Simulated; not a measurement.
## TePtS monolayer, Janus: optical mode 4 A1 against strain, fitted and tested on a withheld row

System: TePtS monolayer, Janus, 1 Pt, 1 S and 1 Te in the cell. From the study “TePtS monolayer, Janus: modes against biaxial strain in the plane of the sheet”.

Method: DFT PBE, scalar-relativistic, plane waves, PAW; PAW set soft_1. Settings shared by all rows: cutoff 420 eV. These are harmonic frequencies at zero temperature: anharmonic shifts, linewidths and thermal expansion are left out. Spin-orbit coupling is left out, which can matter for the heavy elements here. The starting cell was built on a prototype and not taken from a measurement. Only the zone centre was solved, so an instability at another wavevector cannot show here. In a sheet the LO-TO splitting vanishes at the zone centre, so no such term is missing here.

Optical modes are counted from below at rest and tracked from member to member by their patterns, and modes that stay within 0.3 cm⁻¹ of each other stand once; labels, where given, are those at rest; the cell is clamped and the atoms are relaxed.

The table, with one value held back:

```
strain (%)  optical mode 4 A1 (cm⁻¹)
        -3                    297.02
        -2                    293.34
        -1                    289.44
         0                    285.27
         1                    280.84
         2                    276.09
         3                         ?
         4                    265.72
         5                    260.16
```

Q: Fit the rows given and predict the optical mode 4 A1 at strain = 3 %.

**Law.** A mode that keeps its pattern shifts smoothly with strain, linearly at first; a cubic holds the slope and its change. In symbols, ω = c0 + c1 x + c2 x² + c3 x³, x in %, with optical mode 4 A1 in cm⁻¹.

**Fit.** Least squares on 8 rows gives c0 = 285.27, c1 = -4.3147, c2 = -0.13712 and c3 = -0.0010086.

```
strain (%)  computed      fit  computed − fit
        -3    297.02  297.007           0.013
        -2    293.34  293.359          -0.019
        -1    289.44  289.449          -0.009
         0    285.27  285.270           0.000
         1    280.84  280.817           0.023
         2    276.09  276.084           0.006
         4    265.72  265.753          -0.033
         5    260.16  260.142           0.018
```

At zero strain the mode shifts by -4.31 cm⁻¹, or -1.51 %, for each percent of strain.

**Prediction.** At strain = 3 % the law predicts 271.065 cm⁻¹. The computed value is 271.04 cm⁻¹, 0.025 below the prediction (under 0.1 % of it). The row lies between fitted rows, so this is an interpolation. The miss is 1.4 times the rms residual of the fit, 0.018.

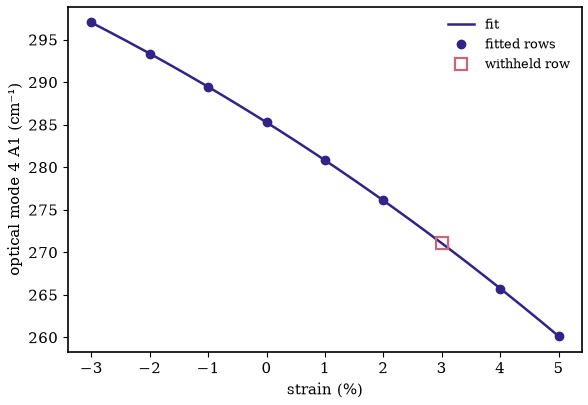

The rows, the fitted law and the withheld row.

Wall times in the study that this comes from, which may hold more runs than are used here (PBE, TePtS, 3 atoms, cutoff 420 eV), all on 4 threads of Arm Neoverse V1, shared host:

| run | k-mesh | runs | wall time |
| --- | --- | --- | --- |
| cell relaxation | 6×6×1 | 1 | 14 s |
| cell relaxation | 9×9×1 | 2 | 14 to 20 s each |
| DFPT phonons | 9×9×1 | 9 | 54 to 66 s each |
| relaxation of atoms | 9×9×1 | 8 | 18 to 20 s each |

[Logs are printed without paths, hosts, clocks, repeated set-up lines and the standing remarks that a program may print on its own settings, such as how far it seeks lower states.]

[Hosts, paths, dates, database ids (printed as entryN), source tags and the programs' standing remarks are cut or masked in the printed files.]
